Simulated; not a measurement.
# Yttrium, beta-Sn type under PBE: structure, energy and stiffness

Aim: take yttrium in the beta-Sn type structure, relax it, solve it on a dense k-mesh, switch on spin-orbit coupling, then scale the cell to 7 volumes from 88 to 112 % of the relaxed one and try a fit of the equation of state. The k-meshes are 10×10×7 for the relaxation; 19×19×9 for the dense run; 11×11×6 for spin-orbit coupling; 19×19×9 for the volumes.

Computed with an electronic-structure code (DFT PBE, plane waves (420 eV) with PAW, scalar-relativistic, unless a step says otherwise).

## (1) The structure to begin with

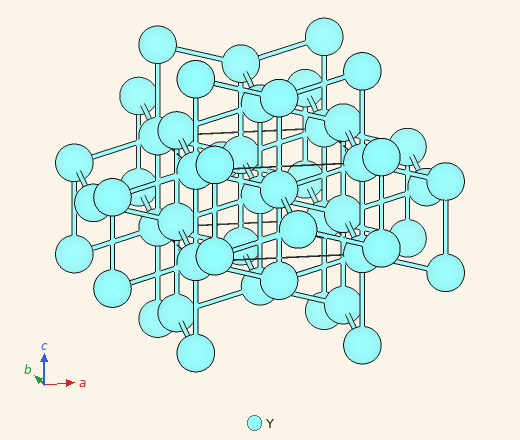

The structure, seen slightly off an axis (yttrium teal). The conventional cell is drawn; the run uses a primitive one. Any atoms on the faces are drawn again on the opposite ones, and bonded neighbours outside are added.

Coordinates:

```cif
data_structure
_symmetry_space_group_name_H-M 'P 1'
_symmetry_Int_Tables_number 1
_cell_length_a 4.7999
_cell_length_b 4.7999
_cell_length_c 4.7999
_cell_angle_alpha 97.454
_cell_angle_beta 97.454
_cell_angle_gamma 137.779
_cell_volume 69.32
loop_
_atom_site_label
_atom_site_type_symbol
_atom_site_fract_x
_atom_site_fract_y
_atom_site_fract_z
_atom_site_occupancy
Y1 Y 0.00000 0.00000 0.00000 1
Y2 Y 0.75000 0.25000 0.50000 1
```

## (2) Relaxing cell and atoms

Contents of input.yaml:

```yaml
crystal:
  lattice:
    - [-3.166246263, 3.166246263, 1.7287704596]
    - [3.166246263, -3.166246263, 1.7287704596]
    - [3.166246263, 3.166246263, -1.7287704596]
  atoms:
    - { symbol: "Y", position: [0.0, 0.0, 0.0] }
    - { symbol: "Y", position: [0.75, 0.25, 0.5] }
hamiltonian:
  xc: pbe
  pseudopotentials:
    kind: paw
    paw:
      "Y": "pseudopotentials/Y.paw"
basis:
  ecutwfc: 420
  fft_grid_basis: typed
kpoints:
  mp_grid: { grid: [10, 10, 7], shift: [0, 0, 0] }
magnetization:
  spin_polarized: false
scf:
  occupations: { method: fermi_dirac, width: 0.1 }
relax:
  max_steps: 60
  f_tol: 0.01
  cell: {}
```

What it wrote:

```text
Warning: crystal.symmetry: narrowed to the stabiliser of the k-point mesh — unitary ops 16 → 4; excluded 12 operations that carry a point of the 10×10×7 mesh (shift [0, 0, 0]) off the mesh (the run samples exactly the mesh kpoints.mp_grid names, as under crystal.symmetry.detect: false, and its converged state has the mesh's symmetry, not the crystal's; ε∞, the Born charges and the force constants of a linear response (`dielectric:` by the response, `phonons.method: dfpt`) are averaged over those of the crystal's operations that the state keeps within a tolerance, where `mesh_tensors`, `unaveraged_element` or `gamma_mean_max_change_ev_ang2` stands beside them; a row that `dielectric.field_direction` solves alone is averaged likewise, with nothing beside; a Γ-centred mesh of equal divisions is mapped onto itself by every operation and keeps the whole group, as does a half-shifted one under kpoints.further_shifts: images)
Engine: dft, x86_64-unknown-linux-gnu
Pseudopotentials: kind: paw
Pseudopotential: Y, paw, valence charge 11, recommended cutoff 420 eV (normal), <dir>
Functional definition: PBE
  parameter kappa = 0.804
  parameter beta = 0.06672455060314922
  exchange = pbe_x(kappa = kappa, mu = beta*pi^2/3)
  correlation = pbe_c(beta = beta)
Crystal: 2 atoms, lattice volume = 69.324 Å³
Basis set: ecut = 420 eV, 1333 PW (Γ), exchange–correlation on 72×72×72 points (8 copies of the dense FFT grid, shifted against one another)
Bands: 15, of which v1, the nominal top of the filled ones, is band 11 counted from 1 (10 counted from 0)
Symmetry: 4 space group operations
k-points: 196 of 700
Non-local potential: Y, projectors of the file, l = 0: 3, l = 1: 2, l = 2: 2, l = 3: 1
PAW form: soft (Blöchl's): semilocal exchange-correlation on the pseudo side does not see the compensation charge
PAW one-centre angular grid: Y, 590 points (default); XC on 64 Gauss nodes
Initial density: superposition of atomic densities (neutral atoms: chi_scale 0, normalization atom), corrected by the library's trained network
Initial wavefunctions: pseudopotential atomic-orbital guess
Functional: x = pbe(κ = 0.804, μ = 0.2195149727645171), c = pbe(β = 0.06672455060314922)
SCF iter   1: F=—  HF=-7696.476799 eV  |F-HF|=—  |Δ(HF+E_count)|=         —  Δρ=1.55e-3  dr2=1.76e-3  ethr=1.77e-3  ⟨swp⟩=4.6  Hψ=12692  notcnv=0
preconditioner: auto → Kerker (q_TF=auto, 2.253 Å⁻¹)  [metal: Δε(μ)=0.002 eV  Ē_g=2.426 eV  σ=0.100 eV  W_gap=0.01  n_scr=16 (ndim 8)  ℏωp=10.9 eV  f_vac=0.000  D(μ)=4.47/eV (n_scr^D=44)]
SCF iter   2: F=—  HF=-7696.476876 eV  |F-HF|=—  |Δ(HF+E_count)|=   7.65e-5  Δρ=9.57e-4  dr2=6.28e-4  ethr=8.01e-6  ⟨swp⟩=2.2  Hψ=6626  notcnv=0
SCF iter   3: F=—  HF=-7696.477032 eV  |F-HF|=—  |Δ(HF+E_count)|=   1.56e-4  Δρ=2.49e-4  dr2=5.45e-5  ethr=2.86e-6  ⟨swp⟩=1.3  Hψ=3177  notcnv=0
SCF iter   4: F=—  HF=-7696.477029 eV  |F-HF|=—  |Δ(HF+E_count)|=   3.15e-6  Δρ=9.12e-5  dr2=3.68e-6  ethr=2.48e-7  ⟨swp⟩=2.3  Hψ=4558  notcnv=0
SCF iter   5: F=—  HF=-7696.477030 eV  |F-HF|=—  |Δ(HF+E_count)|=   5.94e-7  Δρ=1.44e-5  dr2=1.67e-7  ethr=1.67e-8  ⟨swp⟩=2.5  Hψ=5186  notcnv=0
SCF iter   6: F=-7696.477030 eV  HF=-7696.477030 eV  |F-HF|=1.23e-8  |Δ(HF+E_count)|=   1.86e-8  Δρ=5.27e-6  dr2=2.03e-8  ethr=4.55e-10  ⟨swp⟩=4.0  Hψ=8883  notcnv=0
SCF 1 converged in 6 iterations: F = -7696.477030 eV  dr2 = 2.03e-8
relax step   1: F+E_penalty+E_count = -7696.47702988 eV  Δ(F+E_penalty+E_count) = +0.000e0 eV  max|allowed force component| = 8.836e-4 eV/Å  Δτ_max = 0.0000 Å  P = -1.415 GPa  Ω = 69.324 Å³  (6 SCF iters, dr2 threshold 1.00e-7 eV, accepted)
Crystal: 2 atoms, lattice volume = 66.587 Å³
Basis set: ecut = 420 eV, 1301 PW (Γ), exchange–correlation on 72×72×72 points (8 copies of the dense FFT grid, shifted against one another)
Initial density: handed on by an earlier stage of this run
Initial wavefunctions: those handed on with the density
iter 1 solved again at ethr=1.48e-6 eV; its pass at ethr=3.10e-3 eV (dr2=3.26e-4 eV) is discarded
SCF iter   1: F=—  HF=-7696.491180 eV  |F-HF|=—  |Δ(HF+E_count)|=         —  Δρ=8.25e-4  dr2=3.09e-4  ethr=1.48e-6  ⟨swp⟩=2.1  Hψ=20728  notcnv=0
preconditioner: auto → Kerker (q_TF=auto, 2.268 Å⁻¹)  [metal: Δε(μ)=0.001 eV  Ē_g=2.494 eV  σ=0.100 eV  W_gap=0.00  n_scr=16 (ndim 8)  ℏωp=11.1 eV  f_vac=0.000  D(μ)=4.36/eV (n_scr^D=44)]
SCF iter   2: F=—  HF=-7696.491185 eV  |F-HF|=—  |Δ(HF+E_count)|=   4.73e-6  Δρ=4.63e-4  dr2=1.07e-4  ethr=1.41e-6  ⟨swp⟩=1.0  Hψ=2940  notcnv=0
SCF iter   3: F=—  HF=-7696.491201 eV  |F-HF|=—  |Δ(HF+E_count)|=   1.63e-5  Δρ=6.19e-5  dr2=2.95e-6  ethr=4.87e-7  ⟨swp⟩=2.9  Hψ=5149  notcnv=0
SCF iter   4: F=-7696.491202 eV  HF=-7696.491202 eV  |F-HF|=1.90e-9  |Δ(HF+E_count)|=   6.06e-7  Δρ=1.13e-5  dr2=8.27e-8  ethr=9.09e-10  ⟨swp⟩=3.0  Hψ=12190  notcnv=0
SCF 2 converged in 4 iterations: F = -7696.491202 eV  dr2 = 8.27e-8
relax step   2: F+E_penalty+E_count = -7696.49120167 eV  Δ(F+E_penalty+E_count) = -1.417e-2 eV  max|allowed force component| = 3.155e-5 eV/Å  Δτ_max = 0.0002 Å  P = -0.202 GPa  Ω = 66.587 Å³  energy of the carried Pulay correction = +5.540e-5 eV  (4 SCF iters, dr2 threshold 2.00e-7 eV, accepted)
Crystal: 2 atoms, lattice volume = 66.118 Å³
Basis set: ecut = 420 eV, 1277 PW (Γ), exchange–correlation on 72×72×72 points (8 copies of the dense FFT grid, shifted against one another)
iter 1 solved again at ethr=6.28e-8 eV; its pass at ethr=3.10e-3 eV (dr2=1.38e-5 eV) is discarded
SCF iter   1: F=—  HF=-7696.491598 eV  |F-HF|=—  |Δ(HF+E_count)|=         —  Δρ=1.83e-4  dr2=1.42e-5  ethr=6.28e-8  ⟨swp⟩=3.0  Hψ=21304  notcnv=0
preconditioner: auto → Kerker (q_TF=auto, 2.271 Å⁻¹)  [metal: Δε(μ)=0.002 eV  Ē_g=2.506 eV  σ=0.100 eV  W_gap=0.01  n_scr=16 (ndim 8)  ℏωp=11.2 eV  f_vac=0.000  D(μ)=4.33/eV (n_scr^D=44)]
SCF iter   2: F=—  HF=-7696.491596 eV  |F-HF|=—  |Δ(HF+E_count)|=   1.87e-6  Δρ=1.02e-4  dr2=4.40e-6  ethr=6.28e-8  ⟨swp⟩=1.0  Hψ=2940  notcnv=0
SCF iter   3: F=-7696.491597 eV  HF=-7696.491597 eV  |F-HF|=3.36e-8  |Δ(HF+E_count)|=   6.39e-7  Δρ=1.26e-5  dr2=9.11e-8  ethr=8.51e-10  ⟨swp⟩=2.6  Hψ=11839  notcnv=0
SCF 3 converged in 3 iterations: F = -7696.491597 eV  dr2 = 9.11e-8
relax step   3: F+E_penalty+E_count = -7696.49159680 eV  Δ(F+E_penalty+E_count) = -3.951e-4 eV  max|allowed force component| = 1.812e-4 eV/Å  Δτ_max = 0.0000 Å  P = +0.010 GPa  Ω = 66.118 Å³  energy of the carried Pulay correction = +6.506e-5 eV  (3 SCF iters, dr2 threshold 1.87e-7 eV, accepted)
[... from here on, the SCF cycles and remarks between the steps are left out ...]
relax step   4: F+E_penalty+E_count = -7696.49162436 eV  Δ(F+E_penalty+E_count) = -2.756e-5 eV  max|allowed force component| = 4.095e-5 eV/Å  Δτ_max = 0.0001 Å  P = +0.007 GPa  Ω = 66.113 Å³  energy of the carried Pulay correction = +6.511e-5 eV  (4 SCF iters, dr2 threshold 7.42e-9 eV, accepted)
relax step   5: F+E_penalty+E_count = -7696.49621475 eV  Δ(F+E_penalty+E_count) = -4.590e-3 eV  max|allowed force component| = 5.483e-3 eV/Å  Δτ_max = 0.0028 Å  P = -0.011 GPa  Ω = 65.776 Å³  energy of the carried Pulay correction = +6.961e-5 eV  (6 SCF iters, dr2 threshold 6.85e-9 eV, accepted)
relax step   6: F+E_penalty+E_count = -7696.56349481 eV  Δ(F+E_penalty+E_count) = -6.728e-2 eV  max|allowed force component| = 4.420e-4 eV/Å  Δτ_max = 0.0015 Å  P = +0.166 GPa  Ω = 65.299 Å³  energy of the carried Pulay correction = +7.878e-5 eV  (5 SCF iters, dr2 threshold 2.00e-7 eV, accepted)
relax step   7: F+E_penalty+E_count = -7696.72156773 eV  Δ(F+E_penalty+E_count) = -1.581e-1 eV  max|allowed force component| = 5.594e-3 eV/Å  Δτ_max = 0.0017 Å  P = +0.436 GPa  Ω = 64.621 Å³  energy of the carried Pulay correction = +9.372e-5 eV  (5 SCF iters, dr2 threshold 2.00e-7 eV, accepted)
relax step   8: F+E_penalty+E_count = -7696.90391579 eV  Δ(F+E_penalty+E_count) = -1.823e-1 eV  max|allowed force component| = 1.143e-2 eV/Å  Δτ_max = 0.0021 Å  P = +0.907 GPa  Ω = 63.667 Å³  energy of the carried Pulay correction = +1.154e-4 eV  (5 SCF iters, dr2 threshold 2.00e-7 eV, accepted)
relax step   9: F+E_penalty+E_count = -7697.04135026 eV  Δ(F+E_penalty+E_count) = -1.374e-1 eV  max|allowed force component| = 7.801e-3 eV/Å  Δτ_max = 0.0074 Å  P = +0.997 GPa  Ω = 63.459 Å³  energy of the carried Pulay correction = +1.218e-4 eV  (5 SCF iters, dr2 threshold 2.00e-7 eV, accepted)
relax step  10: F+E_penalty+E_count = -7697.13094753 eV  Δ(F+E_penalty+E_count) = -8.960e-2 eV  max|allowed force component| = 3.507e-2 eV/Å  Δτ_max = 0.0515 Å  P = +0.898 GPa  Ω = 63.644 Å³  energy of the carried Pulay correction = +1.189e-4 eV  (5 SCF iters, dr2 threshold 2.00e-7 eV, accepted)
relax step  11: F+E_penalty+E_count = -7697.20593851 eV  Δ(F+E_penalty+E_count) = -7.499e-2 eV  max|allowed force component| = 8.575e-2 eV/Å  Δτ_max = 0.0445 Å  P = +0.668 GPa  Ω = 64.035 Å³  energy of the carried Pulay correction = +1.114e-4 eV  (5 SCF iters, dr2 threshold 2.00e-7 eV, accepted)
relax step  12: F+E_penalty+E_count = -7697.28038147 eV  Δ(F+E_penalty+E_count) = -7.444e-2 eV  max|allowed force component| = 4.367e-2 eV/Å  Δτ_max = 0.1044 Å  P = +0.591 GPa  Ω = 64.258 Å³  energy of the carried Pulay correction = +1.072e-4 eV  (5 SCF iters, dr2 threshold 2.00e-7 eV, accepted)
relax step  13: F+E_penalty+E_count = -7697.32820836 eV  Δ(F+E_penalty+E_count) = -4.783e-2 eV  max|allowed force component| = 8.043e-2 eV/Å  Δτ_max = 0.0382 Å  P = +0.228 GPa  Ω = 64.650 Å³  energy of the carried Pulay correction = +9.817e-5 eV  (5 SCF iters, dr2 threshold 2.00e-7 eV, accepted)
relax step  14: F+E_penalty+E_count = -7697.35033540 eV  Δ(F+E_penalty+E_count) = -2.213e-2 eV  max|allowed force component| = 7.486e-3 eV/Å  Δτ_max = 0.1059 Å  P = -0.189 GPa  Ω = 65.006 Å³  energy of the carried Pulay correction = +8.884e-5 eV  (5 SCF iters, dr2 threshold 2.00e-7 eV, accepted)
relax step  15: F+E_penalty+E_count = -7697.35100019 eV  Δ(F+E_penalty+E_count) = -6.648e-4 eV  max|allowed force component| = 4.899e-4 eV/Å  Δτ_max = 0.0036 Å  P = +0.053 GPa  Ω = 64.746 Å³  energy of the carried Pulay correction = +9.473e-5 eV  (4 SCF iters, dr2 threshold 2.00e-7 eV, accepted)
relax step  16: F+E_penalty+E_count = -7697.35103847 eV  Δ(F+E_penalty+E_count) = -3.828e-5 eV  max|allowed force component| = 1.962e-4 eV/Å  Δτ_max = 0.0011 Å  P = +0.001 GPa  Ω = 64.799 Å³  energy of the carried Pulay correction = +9.357e-5 eV  (3 SCF iters, dr2 threshold 4.84e-8 eV, accepted)
relax step  17: F+E_penalty+E_count = -7697.38868638 eV  Δ(F+E_penalty+E_count) = -3.765e-2 eV  max|allowed force component| = 1.420e-3 eV/Å  Δτ_max = 0.0000 Å  P = +0.689 GPa  Ω = 64.799 Å³  stress off target by 1.93e0 GPa  SCF on the basis re-selected at this cell (its energy is not comparable with the rows above)  (7 SCF iters)
relax step  18: F+E_penalty+E_count = -7697.39844532 eV  Δ(F+E_penalty+E_count) = -9.759e-3 eV  max|allowed force component| = 1.100e-3 eV/Å  Δτ_max = 0.0113 Å  P = +0.244 GPa  Ω = 65.487 Å³  energy of the carried Pulay correction = -1.536e-5 eV  (4 SCF iters, dr2 threshold 2.00e-7 eV, accepted)
relax step  19: F+E_penalty+E_count = -7697.39970027 eV  Δ(F+E_penalty+E_count) = -1.255e-3 eV  max|allowed force component| = 5.466e-4 eV/Å  Δτ_max = 0.0036 Å  P = +0.010 GPa  Ω = 65.863 Å³  energy of the carried Pulay correction = -2.372e-5 eV  (4 SCF iters, dr2 threshold 2.00e-7 eV, accepted)
relax step  20: F+E_penalty+E_count = -7697.39973426 eV  Δ(F+E_penalty+E_count) = -3.398e-5 eV  max|allowed force component| = 6.606e-5 eV/Å  Δτ_max = 0.0007 Å  P = +0.005 GPa  Ω = 65.871 Å³  energy of the carried Pulay correction = -2.384e-5 eV  (3 SCF iters, dr2 threshold 1.74e-8 eV, accepted)
Basis set: ecut = 420 eV, 1267 PW (Γ), exchange–correlation on 50×50×96 points (8 copies of the dense FFT grid, shifted against one another)
iter 1 solved again at ethr=1.59e-7 eV; its pass at ethr=3.10e-3 eV (dr2=3.50e-5 eV) is discarded
SCF iter   1: F=—  HF=-7697.399756 eV  |F-HF|=—  |Δ(HF+E_count)|=         —  Δρ=1.40e-5  dr2=1.74e-8  ethr=1.59e-7  ⟨swp⟩=3.0  Hψ=22067  notcnv=0
eigensolver tolerance schedule: the retry pair's looser diagonalisation over-reported the residual by 2005.03 of it (diagonalisation noise at 0.11 of the residual, at the tolerance the schedule requests for it); recorded, not acted on — ethr = c·dr2/N_el stays at c = 1.0e-1
SCF iter   2: F=—  HF=-7697.399756 eV  |F-HF|=—  |Δ(HF+E_count)|=   1.31e-7  Δρ=7.33e-6  dr2=6.54e-9  ethr=7.93e-11  ⟨swp⟩=2.0  Hψ=5158  notcnv=0
SCF iter   3: F=—  HF=-7697.399756 eV  |F-HF|=—  |Δ(HF+E_count)|=   7.37e-8  Δρ=7.58e-7  dr2=2.54e-10  ethr=2.97e-11  ⟨swp⟩=2.0  Hψ=4967  notcnv=0
SCF iter   4: F=-7697.399756 eV  HF=-7697.399756 eV  |F-HF|=2.73e-11  |Δ(HF+E_count)|=  3.85e-10  Δρ=1.91e-7  dr2=1.53e-11  ethr=1.00e-12  ⟨swp⟩=4.3  Hψ=13119  notcnv=0
SCF 21 converged in 4 iterations: F = -7697.399756 eV  dr2 = 1.53e-11
relax step  21: F+E_penalty+E_count = -7697.39975567 eV  Δ(F+E_penalty+E_count) = -2.141e-5 eV  max|allowed force component| = 6.374e-5 eV/Å  Δτ_max = 0.0000 Å  P = +0.004 GPa  Ω = 65.871 Å³  stress off target by 9.40e-3 GPa  SCF on the basis re-selected at this cell (its energy is not comparable with the rows above)  (4 SCF iters)
basis re-selected at this cell: Δ(F+E_penalty+E_count) = -2.141e-5 eV, ΔP = -0.000 GPa vs the last step (what re-selecting the basis moved, of the pressure what is left beyond the Pulay correction that the steps carried, after the strain that the cell walked since its last selection, with what the two solves' SCF thresholds leave and, on support functions, any second-order correction that the steps lacked; it is no measure of the basis error at this ecutwfc). The dense FFT grid was sized anew with the basis: this SCF ran on 25×25×48 points, the steps before it on 25×25×45, so part of this shift can come from that change (see relax.cell in the input reference). This SCF's stress stands 9.40e-3 GPa from its target on what of the cell is left free (relax.cell.stress_tol is 5.00e-2 GPa) and its largest allowed force component is 6.37e-5 eV/Å (relax.f_tol is 1.00e-2 eV/Å): within both
SCF converged after 4 iterations
Free energy (F): -7697.399756 eV
Harris-Foulkes:  -7697.399756 eV  (|F-HF|=2.73e-11)
Internal energy: -7697.278276 eV  (E = F + TS)
E sigma→0 (E₀):  -7697.339016 eV
Entropy (-TS):   -0.121480 eV (-60.740 meV/atom)
Fermi energy:    9.299741 eV
--- Per-component energies (eV) ---
  E_band       = -244.433178
  E_kinetic    = 608.812408
  E_local      = -1230.846510  (includes V_loc(G=0)·N_el)
  E_nonlocal   = 100.232723
  E_hartree    = 390.381346
  E_xc         = -345.702675
  E_vxc        = -396.842016  (∫ρ·V_xc dr)
  E_paw        = -5650.715792  (= ΣΔE_a)
  E_vpaw       = -106.552474  (= ΣTr[D̂ρ^β])
  E_aug_tail   = 0.000007  (compensation charges beyond the density's cutoff)
  E_ewald      = -1569.439782
  E_smearing   = -0.121480  (= −TS)
  E_closure    = 0.000000  (closes the sum)
  Σ components = -7697.399756   (vs F -7697.399756, Δ=0.00e0)
--- Forces (eV/Å), atoms counted from 1 ---
  atom   1  Y      0.00006374    -0.00006374     0.00000000
  atom   2  Y     -0.00006374     0.00006374    -0.00000000
  max |Σ_I F_I| component: 8.67e-19 eV/Å
--- Stress (GPa, compression-positive) ---
        0.004238       0.000832      -0.003113
        0.000832       0.004238      -0.003113
       -0.003113      -0.003113       0.004921
  P = ⅓ Tr σ = 0.0045 GPa (0.045 kbar)
--- Relaxed structure (19 steps of the walk, 19 accepted, 2 SCFs on fresh bases) ---
  F+E_penalty+E_count = -7697.39975567 eV   max|allowed force component| = 6.374e-5 eV/Å   (the final SCF, on the basis selected at the relaxed cell)
  cell:  # Å, volume = 65.8712 Å³
    - [-2.459324115038741, 2.0141829529617397, 1.7988992533548265]
    - [2.0141829529617397, -2.459324115038741, 1.7988992533548265]
    - [4.416146398546138, 4.416146398546138, -2.614176106974764]
  atoms:
    - { symbol: Y, position: [-0.04167212045735286, 0.04167212045735286, 0.0] }
    - { symbol: Y, position: [0.7916721204573531, 0.20832787954264712, 0.5000000000000001] }
```

It took 4.7 min on 1 thread of an x86-64 CPU, shared host; peak memory 0.69 GiB.

The walk, from the log:

```tsv
step	energy change (meV/atom)	largest force (eV/Å)	pressure (GPa)	volume (Å³/atom)
1	0.00	0.0009	-1.41	34.662
2	-7.09	0.0000	-0.20	33.294
3	-7.28	0.0002	0.01	33.059
4	-7.30	0.0000	0.01	33.056
5	-9.59	0.0055	-0.01	32.888
6	-43.23	0.0004	0.17	32.650
7	-122.27	0.0056	0.44	32.310
8	-213.44	0.0114	0.91	31.833
9	-282.16	0.0078	1.00	31.730
10	-326.96	0.0351	0.90	31.822
11	-364.45	0.0857	0.67	32.017
12	-401.68	0.0437	0.59	32.129
13	-425.59	0.0804	0.23	32.325
14	-436.65	0.0075	-0.19	32.503
15	-436.99	0.0005	0.05	32.373
16	-437.00	0.0002	0.00	32.400
17	-455.83	0.0014	0.69	32.400
18	-460.71	0.0011	0.24	32.743
19	-461.34	0.0005	0.01	32.931
20	-461.35	0.0001	0.00	32.936
21	-461.36	0.0001	0.00	32.936
```

Steps that repeat a cell are solved on a basis chosen anew, so their changes of energy are no gain of the relaxation.

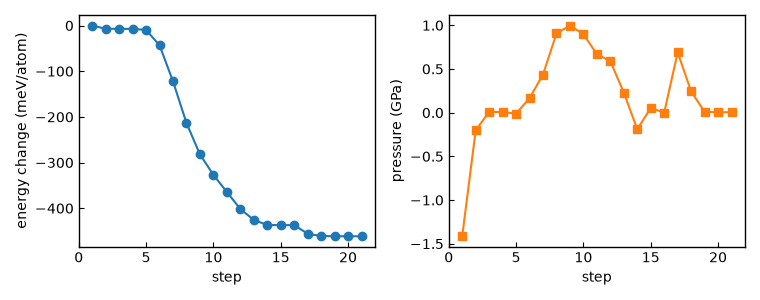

Energy and pressure over the accepted steps.

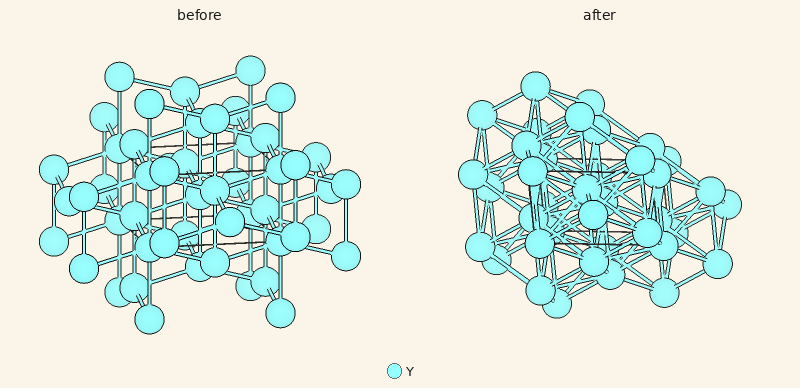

Start and end of the relaxation side by side. The cells drawn are those of the first picture.

The cell of the run, before and after:

|  | before | after | change |
| --- | --- | --- | --- |
| a (Å) | 4.800 | 3.653 | -23.9 % |
| b (Å) | 4.800 | 3.653 | -23.9 % |
| c (Å) | 4.800 | 6.770 | +41.1 % |
| α (°) | 97.45 | 105.64 | +8.4 % |
| β (°) | 97.45 | 105.64 | +8.4 % |
| γ (°) | 137.78 | 120.00 | -12.9 % |
| volume (Å³/atom) | 34.662 | 32.936 | -5.0 % |
| shortest distance (Å) | 3.282 | 3.546 | +8.0 % |
| space group (spins left aside) | I4_1/amd | P6_3/mmc | changed |

## (3) Single point on a dense mesh

Contents of input.yaml:

```yaml
crystal:
  lattice:
    - [-2.459324115, 2.014182953, 1.7988992534]
    - [2.014182953, -2.459324115, 1.7988992534]
    - [4.4161463985, 4.4161463985, -2.614176107]
  atoms:
    - { symbol: "Y", position: [0.9583278795, 0.0416721205, 1.0] }
    - { symbol: "Y", position: [0.7916721205, 0.2083278795, 0.5] }
hamiltonian:
  xc: pbe
  pseudopotentials:
    kind: paw
    paw:
      "Y": "pseudopotentials/Y.paw"
basis:
  ecutwfc: 420
  fft_grid_basis: typed
kpoints:
  mp_grid: { grid: [19, 19, 9], shift: [0, 0, 0] }
magnetization:
  spin_polarized: false
scf:
  occupations: { method: fermi_dirac, width: 0.1 }
```

What it wrote, cut to the lines that bear on the results:

```text
[...]
Pseudopotentials: kind: paw
Pseudopotential: Y, paw, valence charge 11, recommended cutoff 420 eV (normal), <dir>
Functional definition: PBE
[...]
Crystal: 2 atoms, lattice volume = 65.871 Å³
Basis set: ecut = 420 eV, 1267 PW (Γ)
Bands: 15, of which v1, the nominal top of the filled ones, is band 11 counted from 1 (10 counted from 0)
Symmetry: 4 space group operations
Space group: C2/c (ITA 15), of the structure as read, at distance tolerance 4.0e-5 Å
k-points: 860 of 3249
[...]
SCF iter   1: F=—  HF=-7697.398882 eV  |F-HF|=—  |Δ(HF+E_count)|=         —  Δρ=1.59e-3  dr2=1.30e-3  ethr=1.77e-3  ⟨swp⟩=4.3  Hψ=56081  notcnv=0
[...]
SCF iter   6: F=-7697.399729 eV  HF=-7697.399729 eV  |F-HF|=4.28e-9  |Δ(HF+E_count)|=   3.99e-8  Δρ=3.71e-6  dr2=6.90e-9  ethr=1.83e-10  ⟨swp⟩=1.0  Hψ=39620  notcnv=0
[...]
SCF converged after 6 iterations
Free energy (F): -7697.399729 eV
[...]
E sigma→0 (E₀):  -7697.338817 eV
Entropy (-TS):   -0.121824 eV (-60.912 meV/atom)
Fermi energy:    9.299889 eV
[...]
```

Run time: 43 s. Hardware: 1 thread of an x86-64 CPU, shared host; peak memory 1.1 GiB.

[end of part 1 of 2]
